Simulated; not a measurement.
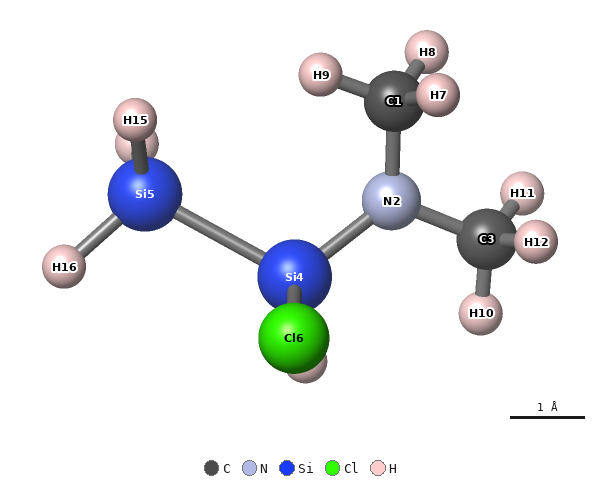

**Figure 1.** The input geometry of run 1 (ball-and-stick view, seen on its broad side; atoms are numbered from 1 in the order of the input).

**C$_{2}$H$_{10}$ClNSi$_{2}$: one change and its effect**

System: C$_{2}$H$_{10}$ClNSi$_{2}$, SMILES CN(C)[SiH]([SiH3])Cl.
Method of run 1: RKS wB97M-V/def2-SVP.

The geometry comes from this level: PBE0-D4/def2-TZVP. Text and figures count atoms from 1; the logs count them from 0 in places.

Input, run 1:
```yaml
crystal:
  periodic: [false, false, false]
  atoms:
    - {symbol: C, position_ang: [-0.235076, 0.351061, -1.547249]}
    - {symbol: N, position_ang: [0.063559, -0.596692, -0.499137]}
    - {symbol: C, position_ang: [0.438506, -1.901370, -0.996715]}
    - {symbol: Si, position_ang: [0.470899, -0.106486, 1.080604]}
    - {symbol: Si, position_ang: [-0.845291, 1.688991, 1.795230]}
    - {symbol: Cl, position_ang: [2.446311, 0.543940, 1.283687]}
    - {symbol: H, position_ang: [0.627171, 0.524540, -2.205393]}
    - {symbol: H, position_ang: [-1.063096, -0.012322, -2.167214]}
    - {symbol: H, position_ang: [-0.530490, 1.314858, -1.127020]}
    - {symbol: H, position_ang: [0.623923, -2.587122, -0.168113]}
    - {symbol: H, position_ang: [-0.367867, -2.321612, -1.609340]}
    - {symbol: H, position_ang: [1.345451, -1.861968, -1.615407]}
    - {symbol: H, position_ang: [0.377285, -1.308482, 1.944637]}
    - {symbol: H, position_ang: [-2.294235, 1.374055, 1.666305]}
    - {symbol: H, position_ang: [-0.545816, 2.902769, 0.988451]}
    - {symbol: H, position_ang: [-0.534232, 1.973239, 3.220875]}
basis:
  gaussian: {orbitals: def2-SVP}
hamiltonian: {xc: {name: wB97M-V}}
output: {orbitals: {seedname: orbitals}}
```

Hardware: 8 CPU threads, shared host.

Output (run 1):
```
Functional definition: wB97M-V
  parameter omega = 0.3/bohr
  parameter cx = 0.15
  parameter cx01 = 1.007
  parameter cx10 = 0.259
  parameter css00 = 0.443
  parameter css04 = -1.437
  parameter css10 = -4.535
  parameter css20 = -3.390
  parameter css43 = 4.278
  parameter cos00 = 1.000
  parameter cos10 = 1.358
  parameter cos20 = 2.924
  parameter cos21 = -8.812
  parameter cos60 = -1.390
  parameter cos61 = 9.142
  parameter b = 6.0
  parameter c = 0.01
  gx(w, u) = 1 - cx + cx01*u + cx10*w
  gss(w, u) = css00 + css04*u^4 + css10*w + css20*w^2 + css43*w^4*u^3
  gos(w, u) = cos00 + cos10*w + (cos20 + cos21*u)*w^2 + (cos60 + cos61*u)*w^6
  exchange = spin_sum(e_x_unif_sr(omega)*gx(b97_w, b97_u_x)) + cx*exact_x_sr(omega) + exact_x_lr(omega)
  correlation = spin_sum(e_c_pw_mod_same_spin*gss(b97_w, b97_u_same))
      + integral(e_c_pw_mod_opposite_spin*gos(b97_w_opposite, b97_u_opposite)) + vv10(b, c)
1666 factors; their error is unknown
465 factors; integrals over basis functions are off by at most 6.8e-6 eV
mean field evaluation 1: about -31987.5319 eV, gradient 3.8e1 eV
mean field evaluation 2: about -31988.2988 eV, gradient 3.5e1 eV
mean field evaluation 4: about -31990.9468 eV, gradient 1.6e0 eV
mean field evaluation 8: about -31990.9638 eV, gradient 4.7e-2 eV
mean field evaluation 16: about -31990.9952 eV, gradient 4.6e-5 eV
mean field -31990.99523041 eV, -1175.6473904420 hartree, gradient 4.6e-5 eV, S^2 0.000000; 0 other end points of the search recorded, 0 dependent functions left out
reference -31990.99528098 eV, -1175.6473923004 hartree; 37, 37 occupied and 109, 109 virtual orbitals, 1666 factors
Total energy: -31990.99528098 eV, -1175.6473923004 hartree
```

The input of run 2 differs as follows (lines with − go, lines with + come):
```diff
-  gaussian: {orbitals: def2-SVP}
+  gaussian: {orbitals: "def2-QZVPP.json"}
```

What does this change do to the results?

The total energy of run 2 is 353.0 kcal/mol lower, which measures the change of settings and not a stability. The HOMO goes from −9.05 to −9.17 eV. The LUMO goes from 2.09 to 1.44 eV. The basis functions go from 146 to 681.

Output (run 2):
```
Functional definition: wB97M-V
  parameter omega = 0.3/bohr
  parameter cx = 0.15
  parameter cx01 = 1.007
  parameter cx10 = 0.259
  parameter css00 = 0.443
  parameter css04 = -1.437
  parameter css10 = -4.535
  parameter css20 = -3.390
  parameter css43 = 4.278
  parameter cos00 = 1.000
  parameter cos10 = 1.358
  parameter cos20 = 2.924
  parameter cos21 = -8.812
  parameter cos60 = -1.390
  parameter cos61 = 9.142
  parameter b = 6.0
  parameter c = 0.01
  gx(w, u) = 1 - cx + cx01*u + cx10*w
  gss(w, u) = css00 + css04*u^4 + css10*w + css20*w^2 + css43*w^4*u^3
  gos(w, u) = cos00 + cos10*w + (cos20 + cos21*u)*w^2 + (cos60 + cos61*u)*w^6
  exchange = spin_sum(e_x_unif_sr(omega)*gx(b97_w, b97_u_x)) + cx*exact_x_sr(omega) + exact_x_lr(omega)
  correlation = spin_sum(e_c_pw_mod_same_spin*gss(b97_w, b97_u_same))
      + integral(e_c_pw_mod_opposite_spin*gos(b97_w_opposite, b97_u_opposite)) + vv10(b, c)
2221 factors; their error is unknown
550 factors; integrals over basis functions are off by at most 1.0e-5 eV
mean field evaluation 1: about -32000.4094 eV, gradient 5.2e1 eV
mean field evaluation 2: about -32000.6833 eV, gradient 5.2e1 eV
mean field evaluation 4: about -32006.2713 eV, gradient 2.5e0 eV
mean field evaluation 8: about -32006.2944 eV, gradient 1.2e-1 eV
mean field evaluation 16: about -32006.3023 eV, gradient 1.5e-4 eV
mean field -32006.30232693 eV, -1176.2099158638 hartree, gradient 4.1e-5 eV, S^2 0.000000; 0 other end points of the search recorded, 0 dependent functions left out
reference -32006.30240780 eV, -1176.2099188355 hartree; 37, 37 occupied and 644, 644 virtual orbitals, 2221 factors
Total energy: -32006.30240780 eV, -1176.2099188355 hartree
```

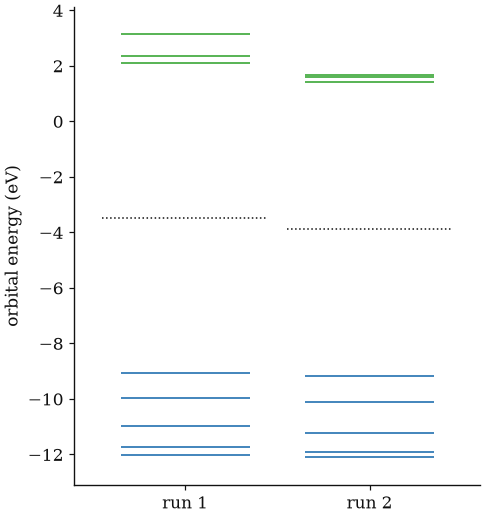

**Figure 2.** The five highest filled and three lowest empty orbital energies of the two runs; the dotted lines part filled from empty levels. The HOMO–LUMO gap is 11.14 eV in run 1 and 10.61 eV in run 2.

The two runs side by side:

| quantity | run 1 | run 2 |
| --- | --- | --- |
| outcome | converged | converged |
| total energy (hartree) | −1175.647392 | −1176.209919 |
| HOMO (eV) | −9.05 | −9.17 |
| LUMO (eV) | 2.09 | 1.44 |
| basis functions | 146 | 681 |
| wall time (shared host) | 8 s | 51 s |
